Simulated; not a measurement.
SiNHF2: geometry relaxation

The run: geometry relaxation of SiNHF2. Method and program: B3LYP/def2-SVP, RKS.

Figures and captions count atoms from 1; the log counts them from 0 in places.

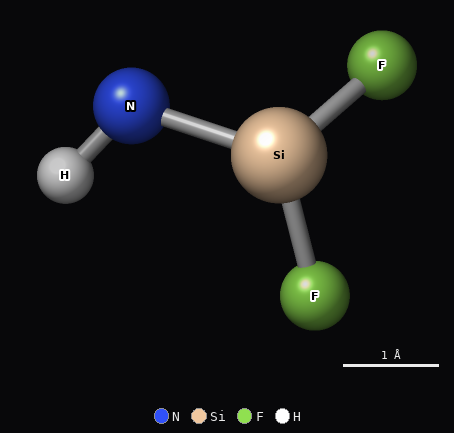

Figure 1. The input geometry (ball-and-stick view, seen on its broad side). Bond lengths as drawn: F–Si 1.58 to 1.59 Å, H–N 1.02 Å and N–Si 1.73 Å.

**Input**
```yaml
crystal:
  periodic: [false, false, false]
  atoms:
    - {symbol: N, position_ang: [-0.025400, 1.001700, -0.903700]}
    - {symbol: Si, position_ang: [0.188000, -0.244900, 0.273000]}
    - {symbol: F, position_ang: [1.578700, -0.941400, -0.004700]}
    - {symbol: F, position_ang: [-0.908600, -1.390200, 0.207400]}
    - {symbol: H, position_ang: [-0.977800, 1.156700, -1.236500]}
basis:
  gaussian: {orbitals: def2-SVP}
hamiltonian: {xc: {name: B3LYP}}
relax: {}
```

Run on 1 thread of Arm Neoverse V2, 24 GiB of memory available, shared host.

Run as:
```bash
dft run run.yaml --threads 1 --pin off --max-ram 3480MiB --events-out events.jsonl --progress --plain --runs-dir runs
```

**Output**
```
The last accepted step is kept in runs//last_step.txt (removed where the run ends without a failure and the disk answers)
Functional definition: B3LYP
  name "B3LYP"
  parameter a0 = 0.2
  parameter ax = 0.72
  parameter ac = 0.81
  exchange = (1 - a0 - ax)*slater_x + ax*b88_x + a0*exact_x
  correlation = (1 - ac)*vwn_rpa_c + ac*lyp_c
661 factors; integrals over basis functions are off by at most 4.6e-4 eV
mean field evaluation 1: about -14797.3616 eV, gradient 7.6e1 eV
mean field evaluation 2: about -14716.3339 eV, gradient 1.5e2 eV
mean field evaluation 4: about -14809.0208 eV, gradient 2.9e1 eV
mean field evaluation 8: about -14810.6361 eV, gradient 2.2e-1 eV
mean field evaluation 16: about -14810.6446 eV, gradient 2.0e-5 eV
mean field -14810.64458474 eV, -544.2811494738 hartree, gradient 2.0e-5 eV, S^2 0.000000; 0 other end points of the search recorded, 0 dependent functions left out
the calculation of the forces begins
reference -14810.64476745 eV, -544.2811561882 hartree; 20, 20 occupied and 45, 45 virtual orbitals, 661 factors
relax step   1: F+E_penalty+E_count = -14810.64458474 eV  Δ(F+E_penalty+E_count) = +0.000e0 eV  max|allowed force component| = 4.217e0 eV/Å  Δτ_max = 0.0000 Å  (28 SCF iters, accepted)
these checks for a lower state are left out or cut short: starts, cluster_reference, orbital_swaps, neighbouring_geometries, increment
661 factors; integrals over basis functions are off by at most 4.6e-4 eV
mean field -14811.34530401 eV, -544.3069004321 hartree, gradient 8.9e-6 eV, S^2 0.000000; 0 other end points of the search recorded, 0 dependent functions left out
the calculation of the forces begins
reference -14811.34548635 eV, -544.3069071327 hartree; 20, 20 occupied and 45, 45 virtual orbitals, 661 factors
relax step   2: F+E_penalty+E_count = -14811.34530401 eV  Δ(F+E_penalty+E_count) = -7.007e-1 eV  max|allowed force component| = 3.187e0 eV/Å  Δτ_max = 0.1904 Å  (37 SCF iters, accepted)
these checks for a lower state are left out or cut short: starts, cluster_reference, orbital_swaps, neighbouring_geometries, increment
661 factors; integrals over basis functions are off by at most 4.0e-4 eV
mean field -14811.75995007 eV, -544.3221383934 hartree, gradient 8.0e-5 eV, S^2 0.000000; 0 other end points of the search recorded, 0 dependent functions left out
the calculation of the forces begins
reference -14811.76013323 eV, -544.3221451247 hartree; 20, 20 occupied and 45, 45 virtual orbitals, 661 factors
relax step   3: F+E_penalty+E_count = -14811.75995007 eV  Δ(F+E_penalty+E_count) = -4.146e-1 eV  max|allowed force component| = 1.841e0 eV/Å  Δτ_max = 0.1948 Å  (30 SCF iters, accepted)
these checks for a lower state are left out or cut short: starts, cluster_reference, orbital_swaps, neighbouring_geometries, increment
661 factors; integrals over basis functions are off by at most 3.5e-4 eV
mean field evaluation 32: about -14811.4272 eV, gradient 1.1e1 eV
mean field -14811.81067961 eV, -544.3240026696 hartree, gradient 1.8e-5 eV, S^2 0.000000; 0 other end points of the search recorded, 0 dependent functions left out
the calculation of the forces begins
reference -14811.81086144 eV, -544.3240093518 hartree; 20, 20 occupied and 45, 45 virtual orbitals, 661 factors
relax step   4: F+E_penalty+E_count = -14811.81067961 eV  Δ(F+E_penalty+E_count) = -5.073e-2 eV  max|allowed force component| = 1.204e0 eV/Å  Δτ_max = 0.1455 Å  (29 SCF iters, accepted)
these checks for a lower state are left out or cut short: starts, cluster_reference, orbital_swaps, neighbouring_geometries, increment
661 factors; integrals over basis functions are off by at most 3.3e-4 eV
mean field -14811.88904195 eV, -544.3268824327 hartree, gradient 1.6e-5 eV, S^2 0.000000; 0 other end points of the search recorded, 0 dependent functions left out
the calculation of the forces begins
reference -14811.88922415 eV, -544.3268891285 hartree; 20, 20 occupied and 45, 45 virtual orbitals, 661 factors
relax step   5: F+E_penalty+E_count = -14811.88904195 eV  Δ(F+E_penalty+E_count) = -7.836e-2 eV  max|allowed force component| = 3.438e-1 eV/Å  Δτ_max = 0.0748 Å  (29 SCF iters, accepted)
these checks for a lower state are left out or cut short: starts, cluster_reference, orbital_swaps, neighbouring_geometries, increment
661 factors; integrals over basis functions are off by at most 3.3e-4 eV
mean field -14811.87434818 eV, -544.3263424467 hartree, gradient 2.1e-5 eV, S^2 0.000000; 0 other end points of the search recorded, 0 dependent functions left out
the calculation of the forces begins
reference -14811.87453030 eV, -544.3263491393 hartree; 20, 20 occupied and 45, 45 virtual orbitals, 661 factors
relax step   6: F+E_penalty+E_count = -14811.87434818 eV  Δ(F+E_penalty+E_count) = +1.469e-2 eV  max|allowed force component| = 7.258e-1 eV/Å  Δτ_max = 0.1119 Å  (29 SCF iters, rejected (line search))
these checks for a lower state are left out or cut short: starts, cluster_reference, orbital_swaps, neighbouring_geometries, increment
661 factors; integrals over basis functions are off by at most 3.3e-4 eV
mean field -14811.90265671 eV, -544.3273827658 hartree, gradient 7.6e-5 eV, S^2 0.000000; 0 other end points of the search recorded, 0 dependent functions left out
the calculation of the forces begins
reference -14811.90283899 eV, -544.3273894645 hartree; 20, 20 occupied and 45, 45 virtual orbitals, 661 factors
relax step   7: F+E_penalty+E_count = -14811.90265671 eV  Δ(F+E_penalty+E_count) = -1.361e-2 eV  max|allowed force component| = 4.429e-2 eV/Å  Δτ_max = 0.0560 Å  (27 SCF iters, accepted)
these checks for a lower state are left out or cut short: starts, cluster_reference, orbital_swaps, neighbouring_geometries, increment
661 factors; integrals over basis functions are off by at most 3.3e-4 eV
mean field -14811.90340722 eV, -544.3274103465 hartree, gradient 6.6e-5 eV, S^2 0.000000; 0 other end points of the search recorded, 0 dependent functions left out
the calculation of the forces begins
reference -14811.90358978 eV, -544.3274170556 hartree; 20, 20 occupied and 45, 45 virtual orbitals, 661 factors
relax step   8: F+E_penalty+E_count = -14811.90340722 eV  Δ(F+E_penalty+E_count) = -7.505e-4 eV  max|allowed force component| = 1.943e-2 eV/Å  Δτ_max = 0.0287 Å  (25 SCF iters, accepted)
these checks for a lower state are left out or cut short: starts, cluster_reference, orbital_swaps, neighbouring_geometries, increment
661 factors; integrals over basis functions are off by at most 3.3e-4 eV
mean field evaluation 64: about -14811.9033 eV, gradient 2.4e-1 eV
mean field -14811.90342323 eV, -544.3274109351 hartree, gradient 2.6e-5 eV, S^2 0.000000; 0 other end points of the search recorded, 0 dependent functions left out
the calculation of the forces begins
reference -14811.90360581 eV, -544.3274176446 hartree; 20, 20 occupied and 45, 45 virtual orbitals, 661 factors
relax step   9: F+E_penalty+E_count = -14811.90342323 eV  Δ(F+E_penalty+E_count) = -1.602e-5 eV  max|allowed force component| = 2.147e-2 eV/Å  Δτ_max = 0.0029 Å  (23 SCF iters, accepted)
these checks for a lower state are left out or cut short: starts, cluster_reference, orbital_swaps, neighbouring_geometries, increment
661 factors; integrals over basis functions are off by at most 3.3e-4 eV
mean field -14811.90350747 eV, -544.3274140307 hartree, gradient 9.8e-6 eV, S^2 0.000000; 0 other end points of the search recorded, 0 dependent functions left out
the calculation of the forces begins
reference -14811.90368998 eV, -544.3274207380 hartree; 20, 20 occupied and 45, 45 virtual orbitals, 661 factors
relax step  10: F+E_penalty+E_count = -14811.90350747 eV  Δ(F+E_penalty+E_count) = -8.424e-5 eV  max|allowed force component| = 1.032e-2 eV/Å  Δτ_max = 0.0053 Å  (24 SCF iters, accepted)
these checks for a lower state are left out or cut short: starts, cluster_reference, orbital_swaps, neighbouring_geometries, increment
661 factors; integrals over basis functions are off by at most 3.3e-4 eV
mean field -14811.90351059 eV, -544.3274141452 hartree, gradient 2.2e-5 eV, S^2 0.000000; 0 other end points of the search recorded, 0 dependent functions left out
the calculation of the forces begins
reference -14811.90369309 eV, -544.3274208522 hartree; 20, 20 occupied and 45, 45 virtual orbitals, 661 factors
relax step  11: F+E_penalty+E_count = -14811.90351059 eV  Δ(F+E_penalty+E_count) = -3.116e-6 eV  max|allowed force component| = 1.076e-3 eV/Å  Δτ_max = 0.0005 Å  (20 SCF iters, accepted)
```

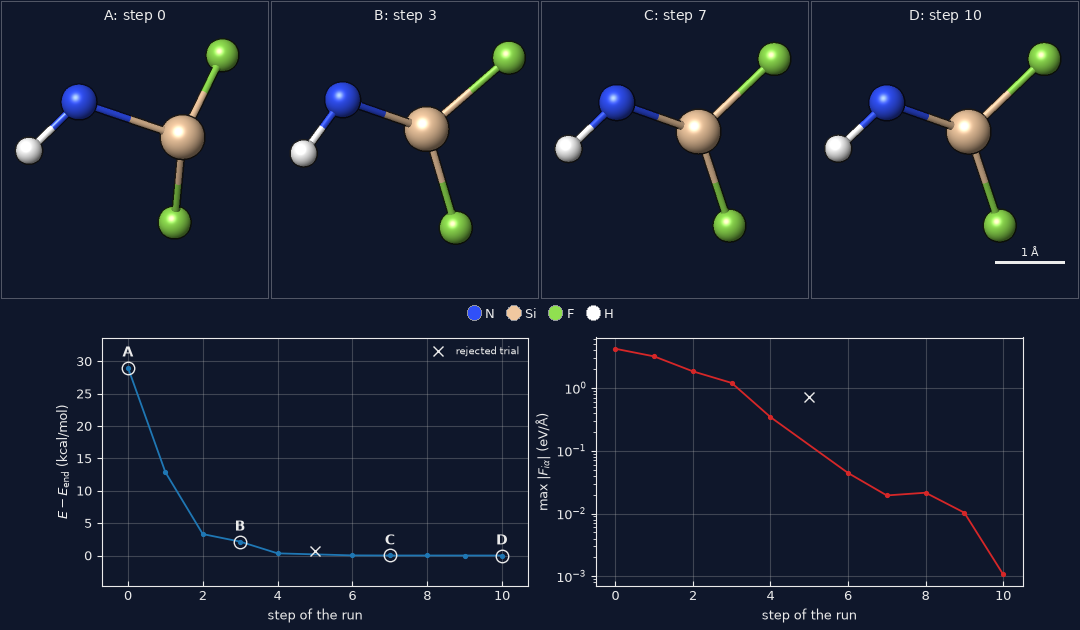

Figure 2. Frames of the relaxation (ball-and-stick view, seen at a tilt) above the curves, on which the letters mark them (the first geometry is step 0 here and step 1 in the log).

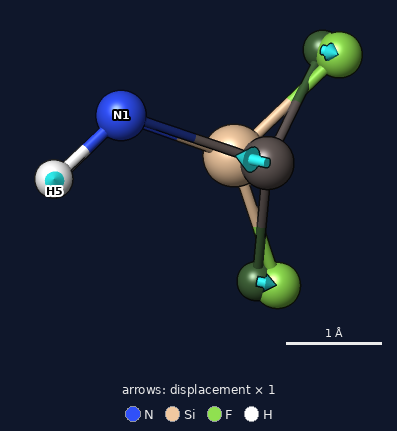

Figure 3. Start (faint) and end (solid) with the displacements as teal arrows, at true length (ball-and-stick view, seen at a tilt). The two geometries are laid on each other by the best rigid fit. Si2 moves most after the best rigid fit: 0.46 Å. Largest moves by element: Si 0.46 Å, F 0.23 Å, H 0.21 Å, N 0.04 Å. Among the contacts that change: N1–Si2 1.727 → 1.581 Å, Si2–F4 1.587 → 1.607 Å, Si2–F3 1.580 → 1.599 Å. Among the angles that change: N1–Si2–F4 114.0° → 134.9°, N1–Si2–F3 107.9° → 121.2°, Si2–N1–H5 116.5° → 121.7°. After 10 geometry steps the energy has fallen by 29.0 kcal/mol. Largest force component: 4.2 eV/Å at the start, 0.0011 eV/Å at the end. The line search rejected the trial step at point 5 (counted from 0) and went back. (Atoms are counted from 1 in the order of the input.)

```
661 factors; integrals over basis functions are off by at most 3.3e-4 eV
mean field -14811.90351059 eV, -544.3274141452 hartree, gradient 2.2e-5 eV, S^2 0.000000; 1 other end points of the search recorded, 0 dependent functions left out
the calculation of the forces begins
reference -14811.90369309 eV, -544.3274208522 hartree; 20, 20 occupied and 45, 45 virtual orbitals, 661 factors
Total energy: -14811.90369309 eV, -544.3274208522 hartree
Atom 0 at    -0.048580     1.007439    -0.922493 Å, force    -0.000291     0.000983    -0.000082 eV/Å
Atom 1 at     0.138361    -0.369723    -0.169193 Å, force     0.000044    -0.001076     0.000054 eV/Å
Atom 2 at     1.592871    -0.916207     0.206812 Å, force     0.000459     0.000006     0.000075 eV/Å
Atom 3 at    -0.856715    -1.502606     0.385963 Å, force    -0.000264     0.000083     0.000162 eV/Å
Atom 4 at    -0.971037     1.362997    -1.165589 Å, force     0.000052     0.000005    -0.000208 eV/Å
Dipole moment:    -0.282915    -0.102920     0.039844 e Å
```

**Trajectory as extended XYZ (Å, eV, eV/Å), 11 frames, from step=1 to step=11**
```
5
Properties=species:S:1:pos:R:3:forces:R:3 step=1 energy=-14810.64459
N    -0.0254    1.0017   -0.9037    0.9669  -1.3449   2.0211
Si    0.1880   -0.2449    0.2730   -1.0712   2.9091  -4.2175
F     1.5787   -0.9414   -0.0047    1.2666  -0.6056   0.8531
F    -0.9086   -1.3902    0.2074   -0.7029  -1.1286   0.8794
H    -0.9778    1.1567   -1.2365   -0.4594   0.1699   0.4638
5
Properties=species:S:1:pos:R:3:forces:R:3 step=2 energy=-14811.34530
N    -0.0163    0.9686   -1.0329   -1.1631  -0.7540   1.8274
Si    0.1661   -0.2682    0.0894    0.2112   0.7338  -3.1872
F     1.6414   -0.9567    0.1441   -0.8354   0.3753   0.5154
F    -0.9084   -1.4664    0.2623    0.2936   0.1581   0.6187
H    -1.0279    1.3046   -1.1275    1.4938  -0.5132   0.2257
5
Properties=species:S:1:pos:R:3:forces:R:3 step=3 energy=-14811.75995
N    -0.0219    0.9757   -1.0171   -0.8799   0.7305   0.1243
Si    0.1569   -0.3052   -0.1016    0.7585  -1.8409   0.0915
F     1.6454   -0.9298    0.2135   -1.4798   0.5423  -0.1127
F    -0.9181   -1.4689    0.3174    0.8289   0.7256   0.0372
H    -1.0074    1.3101   -1.0768    0.7724  -0.1575  -0.1403
5
Properties=species:S:1:pos:R:3:forces:R:3 step=4 energy=-14811.81068
N    -0.0318    1.0100   -1.0042    0.0957  -0.7587   0.5875
Si    0.1653   -0.3855   -0.2227    0.1909   0.0976   0.4606
F     1.6358   -0.9106    0.2625   -1.2038   0.2663  -0.5224
F    -0.9110   -1.4677    0.3652    0.7912   0.5028  -0.3280
H    -1.0033    1.3356   -1.0654    0.1260  -0.1081  -0.1977
5
Properties=species:S:1:pos:R:3:forces:R:3 step=5 energy=-14811.88904
N    -0.0406    1.0242   -0.9495    0.0339  -0.3407   0.2054
Si    0.1472   -0.3656   -0.1956    0.1207  -0.1757   0.2934
F     1.5932   -0.9334    0.2328   -0.3438   0.2477  -0.2450
F    -0.8555   -1.4945    0.3851    0.1453   0.2738  -0.1891
H    -0.9894    1.3511   -1.1373    0.0438  -0.0052  -0.0647
5
Properties=species:S:1:pos:R:3:forces:R:3 step=6 energy=-14811.87435 accepted=F
N    -0.0611    1.0559   -0.8442    0.7046  -0.5063   0.1530
Si    0.1336   -0.3647   -0.1673    0.1345   0.1338  -0.0405
F     1.5930   -0.9298    0.1724   -0.0951   0.0655   0.0625
F    -0.8589   -1.4926    0.3999   -0.0182  -0.0387  -0.0317
H    -0.9517    1.3131   -1.2253   -0.7258   0.3457  -0.1433
5
Properties=species:S:1:pos:R:3:forces:R:3 step=7 energy=-14811.90266
N    -0.0550    1.0024   -0.9144    0.0199   0.0382  -0.0300
Si    0.1323   -0.3732   -0.1638    0.0443   0.0097  -0.0306
F     1.5929   -0.9117    0.2007   -0.0141  -0.0142   0.0224
F    -0.8529   -1.5128    0.3916   -0.0206  -0.0220   0.0165
H    -0.9624    1.3772   -1.1787   -0.0295  -0.0117   0.0216
5
Properties=species:S:1:pos:R:3:forces:R:3 step=8 energy=-14811.90341
N    -0.0460    1.0092   -0.9230   -0.0032   0.0055  -0.0030
Si    0.1395   -0.3684   -0.1694    0.0172  -0.0007  -0.0020
F     1.5932   -0.9164    0.2067    0.0037  -0.0068   0.0052
F    -0.8590   -1.4985    0.3836   -0.0076  -0.0175   0.0099
H    -0.9727    1.3561   -1.1623   -0.0100   0.0194  -0.0102
5
Properties=species:S:1:pos:R:3:forces:R:3 step=9 energy=-14811.90342
N    -0.0485    1.0082   -0.9227    0.0215   0.0063  -0.0020
Si    0.1411   -0.3686   -0.1694   -0.0153   0.0015  -0.0038
F     1.5939   -0.9181    0.2077    0.0039   0.0039  -0.0010
F    -0.8584   -1.4981    0.3834   -0.0018  -0.0196   0.0111
H    -0.9733    1.3586   -1.1636   -0.0083   0.0079  -0.0042
5
Properties=species:S:1:pos:R:3:forces:R:3 step=10 energy=-14811.90351
N    -0.0486    1.0075   -0.9221   -0.0003  -0.0001  -0.0016
Si    0.1385   -0.3701   -0.1696   -0.0046   0.0103  -0.0015
F     1.5928   -0.9161    0.2068    0.0081  -0.0041   0.0015
F    -0.8568   -1.5023    0.3861   -0.0037  -0.0059   0.0016
H    -0.9710    1.3628   -1.1657    0.0004  -0.0002   0.0001
5
Properties=species:S:1:pos:R:3:forces:R:3 step=11 energy=-14811.90351
N    -0.0486    1.0074   -0.9225   -0.0003   0.0010  -0.0001
Si    0.1384   -0.3697   -0.1692    0.0000  -0.0011   0.0001
F     1.5929   -0.9162    0.2068    0.0005   0.0000   0.0001
F    -0.8567   -1.5026    0.3860   -0.0003   0.0001   0.0002
H    -0.9710    1.3630   -1.1656    0.0001   0.0000  -0.0002
```

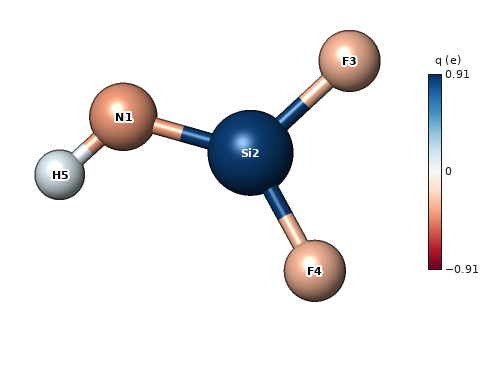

Figure 4. Mulliken charges, as the colour of each atom (ball-and-stick view, seen on its broad side; atoms are numbered from 1 in the order of the input). By element: N −0.39, Si +0.86, F −0.30 and H +0.13 e.

**Summary**

| quantity | value |
| --- | --- |
| outcome | converged |
| total energy | −544.327421 hartree |
| basis functions | 65 |
| largest force | 0.001 eV/Å |
| SCF solution under orbital rotations | stable |
| dipole moment | 1.46 D |
| wall time | 22 s |
| peak memory | 0.13 GiB |
